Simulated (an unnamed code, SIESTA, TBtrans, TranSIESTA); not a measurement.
# Rh(111) with the stacking steps - - - -: electron transport

A study of how the conductance of Rh(111) with the stacking steps - - - - changes with the level of theory. The current runs along the third cell vector; the first and last atoms are layers of the leads.

Calculated with SIESTA 5.4.2, TranSIESTA 5.4.2, TBtrans 5.4.2 and the unnamed code; PBE, numerical atomic orbitals (DZP), PseudoDojo norm-conserving files converted to PSML; other levels are named step by step, in the first sound run; inputs show where later runs differ.

### Step 1. Set-up

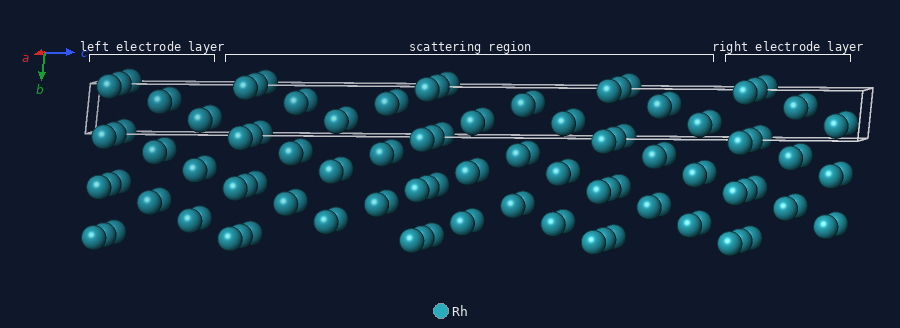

The cell as given, from the side, with the c axis across the page (rhodium blue). 2×3×1 cells are drawn. Some periodic images of atoms are drawn too.

The cell holds 17 atoms: 17 Rh. Cell: a = 2.708 Å, b = 2.708 Å, c = 37.591 Å, α = 90.0°, β = 90.0°, γ = 60.0°. Regions: left electrode layer, 3 atoms (3 Rh); scattering region, 11 atoms (11 Rh); right electrode layer, 3 atoms (3 Rh). The structure's axis is c.

As a file:

```xyz
17
Lattice="2.7082 0.0000 0.0000 1.3541 2.3454 0.0000 0.0000 0.0000 37.5913" Properties=species:S:1:pos:R:3 pbc="T T T"
Rh    0.0000    0.0000    1.1056
Rh    1.3541    0.7818    3.3169
Rh    2.7082    1.5636    5.5281
Rh    0.0000    0.0000    7.7394
Rh    1.3541    0.7818    9.9506
Rh    2.7082    1.5636   12.1619
Rh    1.3541    0.7818   14.3731
Rh    0.0000    0.0000   16.5844
Rh    2.7082    1.5636   18.7956
Rh    1.3541    0.7818   21.0069
Rh    2.7082    1.5636   23.2181
Rh    0.0000    0.0000   25.4294
Rh    1.3541    0.7818   27.6406
Rh    2.7082    1.5636   29.8519
Rh    0.0000    0.0000   32.0631
Rh    1.3541    0.7818   34.2744
Rh    2.7082    1.5636   36.4857
```

### Step 2. One principal layer of the lead

The half-infinite leads enter through self-energies, which come from the Hamiltonian of one bulk principal layer. This run also gives the lead's Fermi level, to which the junction is matched.

ELEC.fdf

```
SystemLabel ELEC
NumberOfAtoms 3
NumberOfSpecies 1
%block ChemicalSpeciesLabel
  1 45 Rh
%endblock ChemicalSpeciesLabel
LatticeConstant 1.0 Ang
%block LatticeVectors
  2.708219 0.000000 0.000000
  1.354109 2.345386 0.000000
  0.000000 0.000000 6.633755
%endblock LatticeVectors
AtomicCoordinatesFormat Ang
%block AtomicCoordinatesAndAtomicSpecies
  0.000000 0.000000 1.105626 1
  1.354109 0.781795 3.316877 1
  2.708219 1.563591 5.528129 1
%endblock AtomicCoordinatesAndAtomicSpecies
XC.Functional GGA
XC.Authors PBE
PAO.BasisSize DZP
PAO.EnergyShift 0.01 Ry
PAO.SplitNorm 0.15
Mesh.Cutoff 300 Ry
ElectronicTemperature 300 K
Spin non-polarized
MaxSCFIterations 200
SCF.MustConverge true
SCF.DM.Tolerance 0.0001
SCF.H.Tolerance 0.001 eV
SCF.Mixer.Method Pulay
SCF.Mixer.Weight 0.05
SCF.Mixer.History 10
WriteMullikenPop 1
%block kgrid.MonkhorstPack
  10 0 0 0.0
  0 10 0 0.0
  0 0 14 0.0
%endblock kgrid.MonkhorstPack
Diag.ParallelOverK true
TS.HS.Save true
TS.DE.Save true
```

Run with:

```bash
OMP_NUM_THREADS=1 mpirun -n 4 siesta ELEC.fdf > dzp.lead.out
```

The log of the run:

```text
[set-up: chosen lines alone; mixer, timer, moment and ruler lines and repeats of a warning are left out throughout]
                           *  WELCOME TO SIESTA  *
reinit: Reading from file ELEC.fdf
reinit: System Label: ELEC
Semicore shell(s) with  8 electrons included in the valence for Rh
%block PAO.Basis                 # Define Basis set
# WARNING: This information might be incomplete!
Rh                    5                    # Species label, number of l-shells
 n=4   0   1                         # n, l, Nzeta
   2.635
   1.000
 n=5   0   2                         # n, l, Nzeta
   7.297      5.403
   1.000      1.000
 n=4   1   1                         # n, l, Nzeta
   2.985
   1.000
 n=5   1   1                         # n, l, Nzeta
   7.297
   1.000
 n=4   2   2                         # n, l, Nzeta
   4.772      3.173
   1.000      1.000
%endblock PAO.Basis
siesta: System type = bulk
initatomlists: Number of atoms, orbitals, and projectors:      3    57    54
redata: Spin configuration                          = none
redata: Mesh Cutoff                                 =   300.0000 Ry
redata: Max. number of SCF Iter                     =      200
Total number of electrons:    51.000000
siesta: k-grid: Number of k-points = 760
Attempting to read DM from file... Failed...
InitMesh: MESH = 30 x 30 x 72 = 64800
InitMesh: Mesh cutoff (required, used) =   300.000   325.573 Ry
[...]
iscf     Eharris(eV)        E_KS(eV)     FreeEng(eV)     dDmax    Ef(eV) dHmax(eV)
   scf:    1    -9536.334868    -9563.842358    -9563.849145  0.559254 -0.648019  9.566516
   scf:    2    -9567.253919    -9565.577622    -9565.584990  0.073238 -0.929451  8.491015
   scf:    3    -9574.593827    -9571.984480    -9571.993461  0.518503 -3.214007  0.125764
   scf:    4    -9571.987382    -9571.987808    -9571.996685  0.014478 -3.147985  0.137288
   scf:    5    -9571.989021    -9571.988486    -9571.997355  0.004695 -3.218385  0.022089
   scf:    6    -9571.988546    -9571.988521    -9571.997395  0.000928 -3.219198  0.011329
   scf:    7    -9571.988513    -9571.988519    -9571.997402  0.000516 -3.223856  0.000769
   scf:    8    -9571.988502    -9571.988511    -9571.997399  0.000321 -3.226416  0.005900
   scf:    9    -9571.988524    -9571.988518    -9571.997402  0.000343 -3.224550  0.000084
mix: Pulay -- inversion failed, > SVD [rank/size] 3 / 8
   scf:   10    -9571.988519    -9571.988518    -9571.997402  0.000008 -3.224629  0.000134
SCF Convergence by DM+H criterion
max |DM_out - DM_in|         :     0.0000082676
max |H_out - H_in|      (eV) :     0.0001336994
SCF cycle converged after 10 iterations
[...]
siesta: E_KS(eV) =            -9571.9885
[...]
Max    0.000007    constrained
[...]
siesta: Final energy (eV):
siesta:  Band Struct. =   -1559.755753
siesta:       Kinetic =    3160.759350
siesta:       Hartree =    1565.906330
siesta:         Edftu =       0.000000
siesta:       Eso     =       0.000000
siesta:    Ext. field =       0.000000
siesta:         Exch. =   -1450.779337
siesta:         Corr. =     -92.294585
siesta:     Bulk bias =       0.000000
siesta:   Exch.-corr. =   -1543.073922
siesta:  Ion-electron =   -6573.194441
siesta:       Ion-ion =   -6182.385835
siesta:       Ekinion =       0.000000
siesta: D3 dispersion =       0.000000
siesta:         Total =   -9571.988518
siesta:         Fermi =      -3.224629
[...]
WARNING: BASIS_ENTHALPY and BASIS_HARRIS_ENTHALPY files are deprecated. They will be removed in future releases.
[...]
Mulliken Atomic Populations:
Atom #   charge [q] valence [e]  Species
     1     0.000000   17.000000  Rh
     2     0.000000   17.000000  Rh
     3    -0.000000   17.000000  Rh
--------------------
 Total     0.000000
[...]
Job completed
Job completed
```

Wall time 11 s (4 MPI ranks of Arm Neoverse V1, shared host); peak memory 0.68 GiB.

This step gave:

```yaml
free_energy: -9571.9974 eV
fermi_energy: -3.225 eV
orbitals: 57
largest_coupling_past_the_next_principal_layer: 0 eV
```

SIESTA lists orbital radii in bohr. The longest on the lead's atoms, 7.30 bohr, is 3.86 Å, so two such orbitals overlap up to 7.72 Å; the nearest atoms of layers two apart are 8.98 Å apart. The projectors of the pseudopotentials let the Hamiltonian reach a little farther than the overlap.

A principal layer may touch only the next one. The stored Hamiltonian has no element past the next layer.

### Step 3. Self-consistent junction, 0 V, case PBE, DZP

This step: PBE, numerical atomic orbitals (DZP), PseudoDojo norm-conserving files converted to PSML; open system by non-equilibrium Green functions (TranSIESTA 5.4.2).

Now the junction itself. A periodic cycle gives a start, then the density is found from Green functions with open boundaries, summed on a complex contour that starts below the deepest valence shell.

DEV.fdf

```
SystemLabel DEV
NumberOfAtoms 17
NumberOfSpecies 1
%block ChemicalSpeciesLabel
  1 45 Rh
%endblock ChemicalSpeciesLabel
LatticeConstant 1.0 Ang
%block LatticeVectors
  2.708219 0.000000 0.000000
  1.354109 2.345386 0.000000
  0.000000 0.000000 37.591276
%endblock LatticeVectors
AtomicCoordinatesFormat Ang
%block AtomicCoordinatesAndAtomicSpecies
  0.000000 0.000000 1.105626 1
  1.354109 0.781795 3.316877 1
  2.708219 1.563591 5.528129 1
  0.000000 0.000000 7.739380 1
  1.354109 0.781795 9.950632 1
  2.708219 1.563591 12.161883 1
  1.354109 0.781795 14.373135 1
  0.000000 0.000000 16.584386 1
  2.708219 1.563591 18.795638 1
  1.354109 0.781795 21.006890 1
  2.708219 1.563591 23.218141 1
  0.000000 0.000000 25.429393 1
  1.354109 0.781795 27.640644 1
  2.708219 1.563591 29.851896 1
  0.000000 0.000000 32.063147 1
  1.354109 0.781795 34.274399 1
  2.708219 1.563591 36.485650 1
%endblock AtomicCoordinatesAndAtomicSpecies
XC.Functional GGA
XC.Authors PBE
PAO.BasisSize DZP
PAO.EnergyShift 0.01 Ry
PAO.SplitNorm 0.15
Mesh.Cutoff 300 Ry
ElectronicTemperature 300 K
Spin non-polarized
MaxSCFIterations 200
SCF.MustConverge true
SCF.DM.Tolerance 0.002
SCF.H.Tolerance 0.03 eV
TS.SCF.DM.Tolerance 0.0001
TS.SCF.H.Tolerance 2.205e-04 Ry
SCF.Mixer.Method Pulay
SCF.Mixer.Weight 0.05
SCF.Mixer.History 10
WriteMullikenPop 1
%block kgrid.MonkhorstPack
  10 0 0 0.0
  0 10 0 0.0
  0 0 2 0.0
%endblock kgrid.MonkhorstPack
%block TS.Elecs
  Left
  Right
%endblock TS.Elecs
%block TS.Elec.Left
  HS ELEC.TSHS
  DM-init bulk
  chemical-potential Left
  semi-inf-direction -A3
  electrode-position 1
  bulk true
  Eta 0.0001 eV
  Out-of-core true
  tbt.Out-of-core false
%endblock TS.Elec.Left
%block TS.Elec.Right
  HS ELEC.TSHS
  DM-init bulk
  chemical-potential Right
  semi-inf-direction +A3
  electrode-position end -1
  bulk true
  Eta 0.0001 eV
  Out-of-core true
  tbt.Out-of-core false
%endblock TS.Elec.Right
%block TS.ChemPots
  Left
  Right
%endblock TS.ChemPots
%block TS.ChemPot.Left
  mu V/2
  contour.eq
    begin
      C-Left
      T-Left
    end
%endblock TS.ChemPot.Left
%block TS.Contour.C-Left
  part circle
  from -100.0 eV + V/2 to -10 kT + V/2
  points 40
  method g-legendre
%endblock TS.Contour.C-Left
%block TS.Contour.T-Left
  part tail
  from prev to inf
  points 10
  method g-fermi
%endblock TS.Contour.T-Left
%block TS.ChemPot.Right
  mu -V/2
  contour.eq
    begin
      C-Right
      T-Right
    end
%endblock TS.ChemPot.Right
%block TS.Contour.C-Right
  part circle
  from -100.0 eV - V/2 to -10 kT - V/2
  points 40
  method g-legendre
%endblock TS.Contour.C-Right
%block TS.Contour.T-Right
  part tail
  from prev to inf
  points 10
  method g-fermi
%endblock TS.Contour.T-Right
TS.Elecs.Neglect.Principal true
TS.Contours.Eq.Pole 2.5 eV
%block TS.Contours.nEq
  neq
%endblock TS.Contours.nEq
%block TS.Contour.nEq.neq
  part line
  from -|V|/2 - 5 kT to |V|/2 + 5 kT
  delta 0.02 eV
  method mid-rule
%endblock TS.Contour.nEq.neq
Diag.ParallelOverK true
SaveElectrostaticPotential true
DM.UseSaveDM true
SolutionMethod transiesta
TS.Voltage 0 eV
TS.SCF.dQ.Converge false
TS.Contours.nEq.Eta 0.005 eV
```

Run with:

```bash
OMP_NUM_THREADS=1 mpirun -n 4 siesta DEV.fdf > dzp.scf0.out
```

The log of the run:

```text
[set-up: chosen lines alone; mixer, timer, moment and ruler lines and repeats of a warning are left out throughout]
                           *  WELCOME TO SIESTA  *
reinit: Reading from file DEV.fdf
reinit: System Label: DEV
Semicore shell(s) with  8 electrons included in the valence for Rh
# WARNING: This information might be incomplete!
siesta: System type = bulk
initatomlists: Number of atoms, orbitals, and projectors:     17   323   306
redata: Spin configuration                          = none
redata: Mesh Cutoff                                 =   300.0000 Ry
redata: Max. number of SCF Iter                     =      200
Total number of electrons:   289.000000
siesta: k-grid: Number of k-points = 116
Electrode: Left has very few k-points in the semi-infinite direction, at least 20 is recommended.
ts: Voltage                                         =    0.0000 Volts
ts: Electronic temperature                          =  300.000000 K
ts: Solution method                                 =    BTD
ts:           >> Electrodes <<
ts: >> Left
ts:   Semi-infinite direction for electrode         = negative wrt. E3
ts:   Chemical shift                                =    0.000000 eV
ts:   Electronic temperature                        =  300.000000 K
ts:   Bulk H, S in electrode region                 =    T
ts: >> Right
ts:   Semi-infinite direction for electrode         = positive wrt. E3
ts:   Chemical shift                                =    0.000000 eV
ts:   Electronic temperature                        =  300.000000 K
ts:   Bulk H, S in electrode region                 =    T
ts:            >> Residual contour <<
ts:    Number of poles                              =   16
ts:          >> Equilibrium contour <<
 Left principal cell is perfect!
 Right principal cell is perfect!
Attempting to read DM, EDM from TSDE file... Failed...
Attempting to read DM from file... Failed...
transiesta: Initialization run using siesta
InitMesh: MESH = 30 x 30 x 400 = 360000
InitMesh: Mesh cutoff (required, used) =   300.000   312.930 Ry
[...]
iscf     Eharris(eV)        E_KS(eV)     FreeEng(eV)     dDmax    Ef(eV) dHmax(eV)
   scf:    1   -54038.736112   -54194.916125   -54194.955184  0.602361 -0.637991 20.198507
   scf:    2   -53920.339091   -54109.664941   -54109.712712  0.153049 -1.266510190.831141
   scf:    3   -53792.457217   -54125.442613   -54125.484134  0.158851 -0.928962190.908833
   scf:    4   -54130.700300   -54128.473007   -54128.513852  0.033249 -0.790185183.122905
   scf:    5   -54277.178937   -54231.401142   -54231.448577  0.463811 -3.277611 40.569661
   scf:    6   -54208.106875   -54232.277603   -54232.328081  0.183525 -4.309234 47.038805
   scf:    7   -54235.965166   -54235.753080   -54235.803748  0.019827 -4.382518 36.511595
   scf:    8   -54242.425178   -54239.816206   -54239.866465  0.017193 -4.376998 19.985144
   scf:    9   -54240.724862   -54240.300393   -54240.350604  0.003732 -4.360218 15.690727
   scf:   10   -54231.918035   -54236.776354   -54236.826667  0.012837 -4.397681 34.077656
   scf:   11   -54227.137299   -54238.691989   -54238.743341  0.038128 -4.303775 27.316342
   scf:   12   -54240.582739   -54241.169220   -54241.219715  0.016408 -4.340624  3.160896
   scf:   13   -54241.101908   -54241.140640   -54241.191163  0.001495 -4.347306  4.839020
   scf:   14   -54241.217263   -54241.197359   -54241.247929  0.001714 -4.348442  0.901386
   scf:   15   -54241.200819   -54241.199628   -54241.250262  0.001127 -4.357798  0.375834
   scf:   16   -54241.191374   -54241.198143   -54241.248907  0.001466 -4.381621  0.986553
   scf:   17   -54241.202731   -54241.202302   -54241.253126  0.004721 -4.407701  0.111133
   scf:   18   -54241.202351   -54241.202353   -54241.253187  0.000240 -4.410376  0.043902
   scf:   19   -54241.202366   -54241.202361   -54241.253193  0.000140 -4.410441  0.042098
   scf:   20   -54241.202372   -54241.202367   -54241.253199  0.000078 -4.411258  0.019982
SCF Convergence by DM+H criterion
max |DM_out - DM_in|         :     0.0000782894
max |H_out - H_in|      (eV) :     0.0199821706
SCF cycle converged after 20 iterations
[...]
*  WELCOME TO TRANSIESTA  *
[...]
transiesta: Initializing bulk DM in electrodes.
[...]
transiesta: Charge distribution, target =    289.00000
Total charge                  [Q]  :    289.00011
Device                        [D]  :    186.49415
Left                          [E1] :    50.49311
Left                 / device [C1] :     0.50685
Right                         [E2] :    50.49311
Right                / device [C2] :     0.50600
Other                         [O]  :      0.50689
Excess charge                [dQ]  :  1.11881E-04
ts-q:         D        E1        C1        E2        C2         dQ
ts-q:   186.274    50.493     0.503    50.493     0.495 -0.235E+00
[...]
iscf     Eharris(eV)        E_KS(eV)     FreeEng(eV)     dDmax    Ef(eV) dHmax(eV)
ts-scf:    1   -61707.774184   -61711.436078   -61711.436078  0.007372 -4.411258 11.966357
ts-q:   195.948    50.493     0.696    50.493     0.705  0.984E+01
[... further lines left out ...]
ts-q:   186.450    50.493     0.510    50.493     0.511 -0.361E-01
ts-scf:    7   -61712.876852   -61712.906747   -61712.906747  0.000847 -4.411258  3.342961
ts-q:   186.462    50.493     0.509    50.493     0.508 -0.282E-01
ts-scf:    8   -61712.846415   -61712.869302   -61712.869302  0.000967 -4.411258  2.282404
ts-q:   186.468    50.493     0.509    50.493     0.510 -0.197E-01
ts-scf:    9   -61713.094395   -61712.973328   -61712.973328  0.000647 -4.411258  1.855938
ts-q:   186.481    50.493     0.508    50.493     0.508 -0.101E-01
ts-scf:   10   -61712.952258   -61712.957089   -61712.957089  0.000825 -4.411258  0.735094
ts-q:   186.492    50.493     0.507    50.493     0.506 -0.147E-02
ts-scf:   11   -61712.998786   -61712.973984   -61712.973984  0.000844 -4.411258  0.146732
ts-q:   186.498    50.493     0.507    50.493     0.506  0.419E-02
ts-scf:   12   -61713.145206   -61713.056970   -61713.056970  0.001397 -4.411258  0.469337
ts-q:   186.492    50.493     0.508    50.493     0.507 -0.195E-03
ts-scf:   13   -61713.083573   -61713.073196   -61713.073196  0.000271 -4.411258  0.007396
ts-q:   186.492    50.493     0.508    50.493     0.507 -0.707E-04
ts-scf:   14   -61713.081534   -61713.077291   -61713.077291  0.000059 -4.411258  0.009327
ts-q:   186.493    50.493     0.508    50.493     0.507  0.103E-03
ts-scf:   15   -61713.081301   -61713.079192   -61713.079192  0.000358 -4.411258  0.005127
ts-q:   186.493    50.493     0.508    50.493     0.506  0.475E-04
ts-scf:   16   -61713.063695   -61713.071476   -61713.071476  0.000137 -4.411258  0.001544
ts-q:   186.493    50.493     0.508    50.493     0.506  0.464E-04
ts-scf:   17   -61713.057071   -61713.064274   -61713.064274  0.000129 -4.411258  0.002572
ts-q:   186.493    50.493     0.508    50.493     0.506  0.424E-04
ts-scf:   18   -61713.063937   -61713.064108   -61713.064108  0.000011 -4.411258  0.002013
SCF Convergence by DM+H criterion
max |DM_out - DM_in|         :     0.0000105894
max |H_out - H_in|      (eV) :     0.0020128073
     Q(TS) - Q(dev)          :     0.0000423852
SCF cycle converged after 18 iterations
[...]
siesta: E_KS(eV) =           -54241.2217
[...]
Max    0.124072    constrained
[...]
Max    0.121519    constrained
[...]
transiesta: Charge distribution, target =    289.00000
Total charge                  [Q]  :    289.00004
Device                        [D]  :    186.49255
Left                          [E1] :    50.49311
Left                 / device [C1] :     0.50789
Right                         [E2] :    50.49311
Right                / device [C2] :     0.50649
Other                         [O]  :      0.50689
Excess charge                [dQ]  :  4.23852E-05
[...]
siesta: Final energy (eV):
siesta:  Band Struct. =   -9183.510555
siesta:       Kinetic =   17911.790487
siesta:       Hartree =    8528.758066
siesta:         Edftu =       0.000000
siesta:       Eso     =       0.000000
siesta:    Ext. field =       0.000000
siesta:         Exch. =   -8221.158913
siesta:         Corr. =    -523.007671
siesta:     Bulk bias =       0.000000
siesta:   Exch.-corr. =   -8744.166584
siesta:  Ion-electron =  -36904.282456
siesta:       Ion-ion =  -35033.321240
siesta:       Ekinion =       0.000000
siesta: D3 dispersion =       0.000000
siesta:         Total =  -54241.221727
ts:         E-dN  =       0.000000
ts:     Band Stru =   -5951.598738
ts:       Kinetic =   11596.046490
ts:      Ion-elec =  -38060.380840
ts:         Total =  -61713.064108
siesta:         Fermi =      -4.411258
siesta: Atomic forces (eV/Ang):
siesta:      1    0.000000    0.000000    0.003532
siesta:      2    0.000003    0.000001   -0.068431
siesta:      3   -0.000004   -0.000002   -0.075409
siesta:      4   -0.000002   -0.000001    0.020051
siesta:      5    0.000004    0.000003   -0.121519
siesta:      6   -0.000094   -0.000056   -0.002647
siesta:      7    0.000000    0.000001    0.112248
siesta:      8    0.000000   -0.000000   -0.003425
siesta:      9   -0.000000   -0.000000   -0.109377
siesta:     10    0.000094    0.000055    0.004805
siesta:     11   -0.000004   -0.000003    0.113570
siesta:     12    0.000002    0.000001   -0.065954
siesta:     13   -0.000003   -0.000002    0.006712
siesta:     14    0.000003    0.000001    0.006729
siesta:     15    0.000003    0.000001    0.124072
siesta:     16    0.000002    0.000001    0.058813
siesta:     17   -0.000002   -0.000001   -0.003358
siesta: ----------------------------------------
siesta:    Tot   -0.000000   -0.000001    0.000412
[...]
WARNING: BASIS_ENTHALPY and BASIS_HARRIS_ENTHALPY files are deprecated. They will be removed in future releases.
[...]
Mulliken Atomic Populations:
Atom #   charge [q] valence [e]  Species
     1    -0.000000   17.000000  Rh
     2     0.000096   16.999904  Rh
     3    -0.000598   17.000598  Rh
     4     0.000118   16.999882  Rh
     5     0.004419   16.995581  Rh
     6    -0.007905   17.007905  Rh
     7     0.004982   16.995018  Rh
     8    -0.002267   17.002267  Rh
     9     0.005034   16.994966  Rh
    10    -0.007961   17.007961  Rh
    11     0.004519   16.995481  Rh
    12    -0.000987   17.000987  Rh
    13     0.000287   16.999713  Rh
    14     0.000019   16.999981  Rh
    15     0.000174   16.999826  Rh
    16     0.000029   16.999971  Rh
    17    -0.000000   17.000000  Rh
--------------------
 Total    -0.000042
[...]
Job completed
Job completed
```

The job ended after 3.9 min (4 MPI ranks; peak memory 1 GiB).

Numbers from this step:

| Quantity | Value |
| --- | --- |
| orbitals | 323 |
| excess charge of the open region | 4.24e-5 e |

The open region is not held to a fixed charge; it ends 4.2e-5 electron over neutrality, which is small.

[end of part 1 of 4]

[Logs are printed without paths, hosts, clocks, repeated set-up lines and the standing remarks that a program may print on its own settings, such as how far it seeks lower states.]

[Hosts, paths, dates, database ids (printed as entryN), source tags and the programs' standing remarks are cut or masked in the printed files.]

[The hand estimate by Mott's formula is printed only where it lies within 25 % of the full integral.]
